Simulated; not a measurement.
# F₃HNTa: what the fields show

Input file:

```
crystal:
  periodic: [false, false, false]
  atoms:
    - {symbol: N, position_ang: [-0.785591, 0.677481, 0.752008]}
    - {symbol: Ta, position_ang: [0.286063, -0.253220, -0.274967]}
    - {symbol: F, position_ang: [1.488828, -1.187016, 0.818580]}
    - {symbol: F, position_ang: [-0.750520, -1.446747, -1.282643]}
    - {symbol: F, position_ang: [1.203843, 0.932784, -1.399881]}
    - {symbol: H, position_ang: [-1.400521, 1.212718, 1.340702]}
basis:
  gaussian: {orbitals: def2-TZVPP}
hamiltonian: {xc: pbe0, dispersion: d4}
output: {orbitals: {seedname: orbitals}}
```

Launched as:

```sh
dft run in.yaml --threads 4 --pin off --events-out ev --progress --plain --max-ram 10444MiB
```

Geometry: PBE0-D4/def2-TZVP; core potentials replace the inner electrons of Ta.

Method: RKS PBE0-D4/def2-TZVPP.

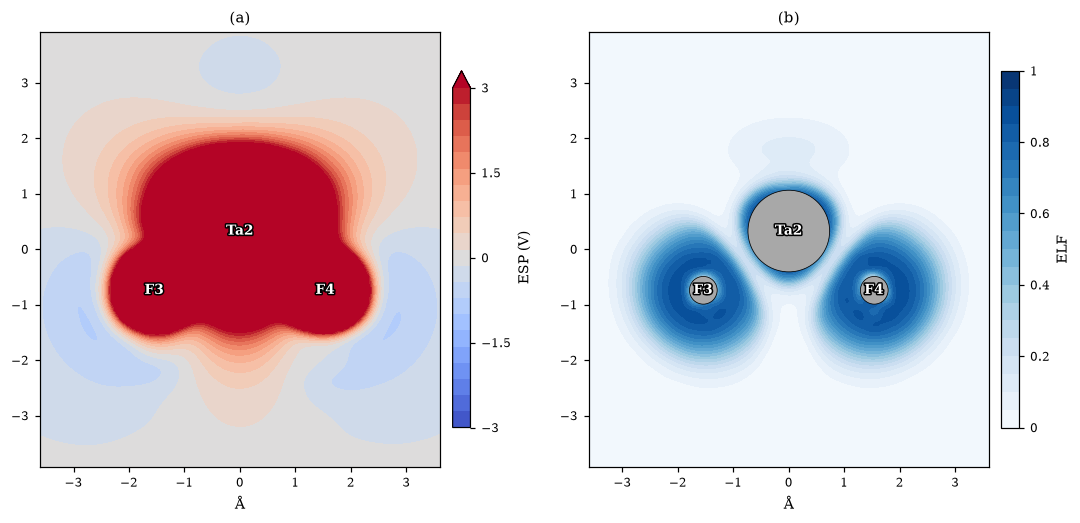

Figure 1. (a) electrostatic potential; (b) ELF on the plane of atoms F3, Ta2 and F4. Grey discs cover the atomic cores in the ELF map.

Read the bonding off the picture.

The plane passes through Ta and F nuclei.
Ta–F (1.87 Å): the ELF peaks at about 0.80 in the valence shell of F, 0.5 Å from its nucleus, and drops to about 0.20 between the two atoms.
In this plane, outside the dense part of the molecule, the potential is most negative (−0.7 V) near F3 and F4.

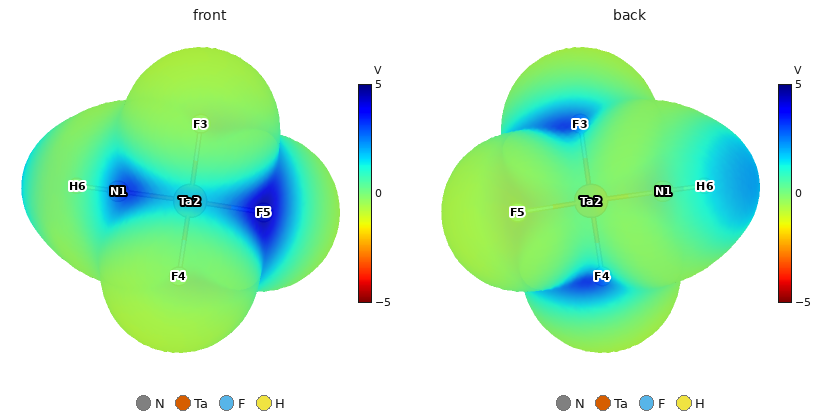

Figure 2. The electrostatic potential painted on the density surface at 0.002 e/bohr³, seen from the front and from behind; red is negative and blue positive.

Where is the surface potential most negative and most positive?

The most negative region (about −0.7 V) lies over F3, F4 and F5, the most positive (about +4.1 V) over Ta2.

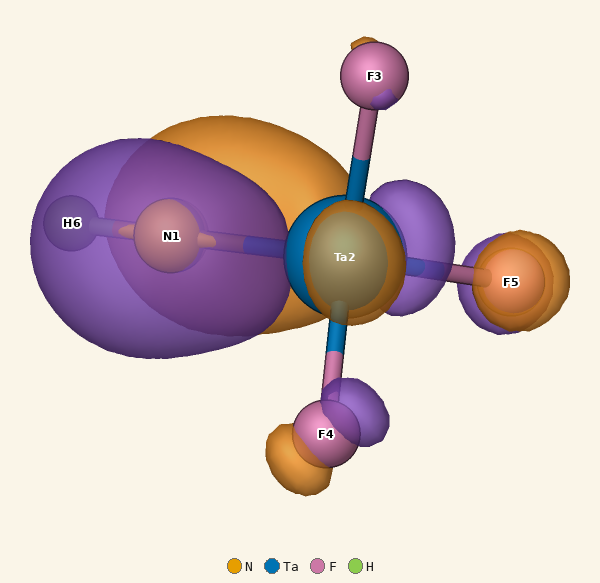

Figure 3. The HOMO at ±0.15 Å⁻³ᐟ² (orange and purple are the two phases), seen at a tilt.

Describe this orbital and give its energy.

Its weight (Hirshfeld) is mainly on N1 (about 60 %) and Ta2 (about 25 %). It is one of a degenerate set, so its orientation is arbitrary. Its energy is −8.57 eV.

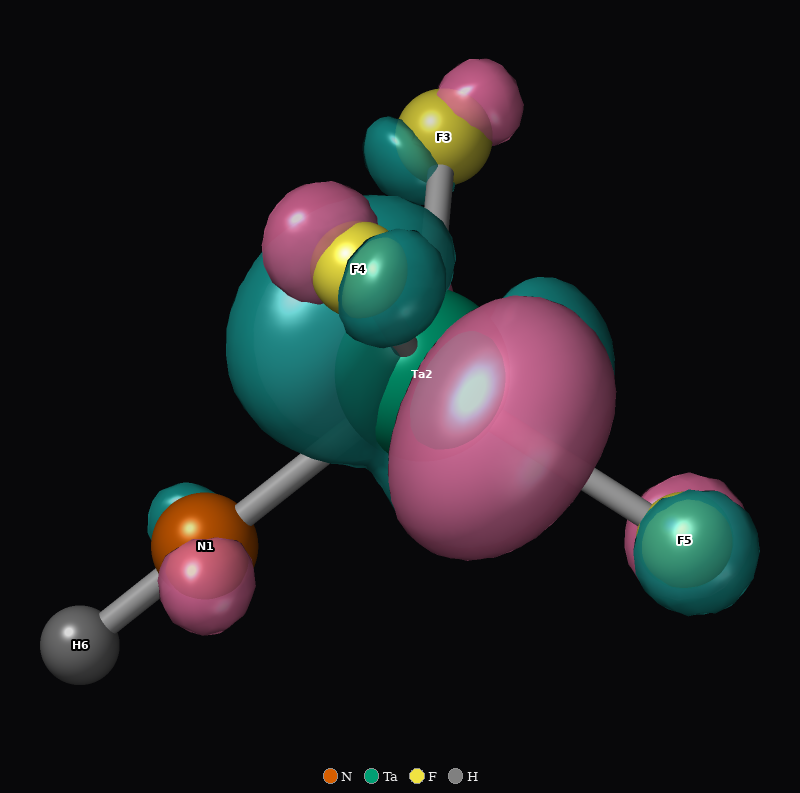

Figure 4. The LUMO at ±0.2 Å⁻³ᐟ² (teal and pink are the two phases), seen at an oblique angle.

What is the character of this orbital?

By Hirshfeld shares it lies mainly on Ta2 (about 70 %), F3 (about 5 %), F4 (about 5 %), F5 (about 5 %) and N1 (about 5 %). It is one of a degenerate set, so its orientation is arbitrary. Its energy is −1.06 eV.

Run time: a run of the PBE0-D4/def2-TZVPP single point behind this (6 atoms in its input) took 1.7 s (wall time) on 4 threads of Arm Neoverse V1. The host was shared, and the program was a development build.
